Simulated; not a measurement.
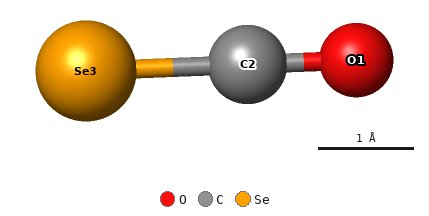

*The input geometry (ball-and-stick view, seen at a tilt; atoms are numbered from 1 in the order of the input).*

Bond lengths as drawn: C–O 1.15 Å and C–Se 1.71 Å.

## Single-point calculation of COSe

The run: single-point calculation of COSe, multiplicity 3, SMILES O=C=[Se]. Method and program: CCSD(T)/def2-TZVP, UHF.

The geometry is that of the parent species in another charge or spin state. The geometry comes from this level: PBE0-D4/def2-TZVP.

Input
```yaml
crystal:
  periodic: [false, false, false]
  atoms:
    - {symbol: O, position_ang: [-0.819960, 0.994920, -0.346520]}
    - {symbol: C, position_ang: [-0.114120, 0.138480, -0.048230]}
    - {symbol: Se, position_ang: [0.934090, -1.133390, 0.394750]}
basis:
  gaussian:
    orbitals: def2-TZVP
scf:
  omitted_lower_state_checks: [cluster_reference, increment]
correlation:
  method: ccsd_t
  frozen_orbitals: {C: 1, O: 1, Se: 9}
magnetization:
  spin_polarized: true
  initial_magnetization: 2
accuracy: high
```

Machine: 1 thread of Arm Neoverse V1, 24 GiB of memory available, shared host.

Command:
```bash
dft run in.yaml --threads 1 --pin off --max-ram 3480MiB --events-out events.jsonl --progress --plain --runs-dir runs
```

Output
```
Functional definition: HF
  name "HF"
  exchange = exact_x
  correlation = 0
these checks for a lower state are left out or cut short: cluster_reference, increment
1538 factors; integrals over basis functions are off by at most 4.9e-9 eV
mean field evaluation 1: about -68365.3271 eV, gradient 2.3e1 eV
mean field evaluation 2: about -68365.3354 eV, gradient 2.3e1 eV
mean field evaluation 4: about -68367.9967 eV, gradient 3.0e0 eV
mean field evaluation 8: about -68368.1135 eV, gradient 2.6e-1 eV
mean field evaluation 16: about -68368.1156 eV, gradient 4.5e-2 eV
mean field evaluation 32: about -68368.1158 eV, gradient 8.6e-7 eV
mean field evaluation 64: about -68367.6049 eV, gradient 8.2e0 eV
mean field evaluation 96: about -68368.1158 eV, gradient 1.6e-8 eV
mean field evaluation 128: about -68368.4954 eV, gradient 4.9e-4 eV
mean field evaluation 160: about -68368.4879 eV, gradient 5.9e-1 eV
mean field evaluation 192: about -68366.8299 eV, gradient 1.9e1 eV
mean field evaluation 224: about -68368.1158 eV, gradient 3.5e-6 eV
mean field -68368.49538365 eV, -2512.4958635184 hartree, gradient 2.2e-8 eV, S^2 2.029960; 9 other end points of the search recorded, 0 dependent functions left out
11 core orbitals not correlated: weight in the atoms' cores, before any rotation towards them, 1.000 or more for the frozen orbitals, at most 0.000 for the correlated occupied ones
reference -68368.49538365 eV, -2512.4958635184 hartree; 14, 12 occupied and 85, 87 virtual orbitals, 1538 factors
second order -16.10731915 eV of doubles, -0.00000000 eV of singles
cycle   1  -15.80351176 eV  change    3.0e-1 eV  update   1.1e-1
cycle   2  -16.27876655 eV  change   -4.8e-1 eV  update   3.5e-2
cycle   3  -16.39882180 eV  change   -1.2e-1 eV  update   2.1e-2
cycle   4  -16.38725909 eV  change    1.2e-2 eV  update   7.2e-3
cycle   5  -16.38578694 eV  change    1.5e-3 eV  update   4.1e-3
cycle   6  -16.38782403 eV  change   -2.0e-3 eV  update   1.8e-3
cycle   7  -16.38751535 eV  change    3.1e-4 eV  update   1.0e-3
cycle   8  -16.38778736 eV  change   -2.7e-4 eV  update   3.8e-4
cycle   9  -16.38784326 eV  change   -5.6e-5 eV  update   1.6e-4
cycle  10  -16.38773578 eV  change    1.1e-4 eV  update   7.6e-5
cycle  11  -16.38779340 eV  change   -5.8e-5 eV  update   3.9e-5
cycle  12  -16.38779607 eV  change   -2.7e-6 eV  update   2.0e-5
cycle  13  -16.38780522 eV  change   -9.2e-6 eV  update   9.9e-6
cycle  14  -16.38780206 eV  change    3.2e-6 eV  update   3.9e-6
cycle  15  -16.38779956 eV  change    2.5e-6 eV  update   2.1e-6
cycle  16  -16.38779999 eV  change   -4.3e-7 eV  update   7.8e-7
cycle  17  -16.38780063 eV  change   -6.4e-7 eV  update   3.5e-7
cycle  18  -16.38780067 eV  change   -4.6e-8 eV  update   1.5e-7
cycle  19  -16.38780070 eV  change   -2.7e-8 eV  update   6.7e-8
cycle  20  -16.38780064 eV  change    6.3e-8 eV  update   3.4e-8
cycle  21  -16.38780025 eV  change    3.9e-7 eV  update   9.9e-8
cycle  22  -16.38780029 eV  change   -4.4e-8 eV  update   3.1e-8
cycle  23  -16.38780025 eV  change    4.1e-8 eV  update   1.2e-8
cycle  24  -16.38780025 eV  change   9.7e-10 eV  update   5.5e-9
cycle  25  -16.38780025 eV  change   -2.8e-9 eV  update   2.2e-9
cycle  26  -16.38780026 eV  change  -1.8e-10 eV  update   1.0e-9
perturbative correction -0.71676234 eV, -0.0263405303 hartree
Total energy: -68385.59994625 eV, -2513.1244446001 hartree
Checks for a lower state left out: cluster_reference, increment
```

Results in brief

```tsv
quantity	value
outcome	converged
total energy	−2513.124445 hartree
SCF energy	−2512.495864 hartree
MP2 energy	−2513.087797 hartree
CCSD energy	−2513.098104 hartree
correlation energy	−0.628581 hartree
(T) correction	−0.026341 hartree
basis functions	110
T1 diagnostic	0.017
⟨S²⟩	2.030
SCF solution under orbital rotations	stable
wall time	94 s
peak memory	1.2 GiB
```
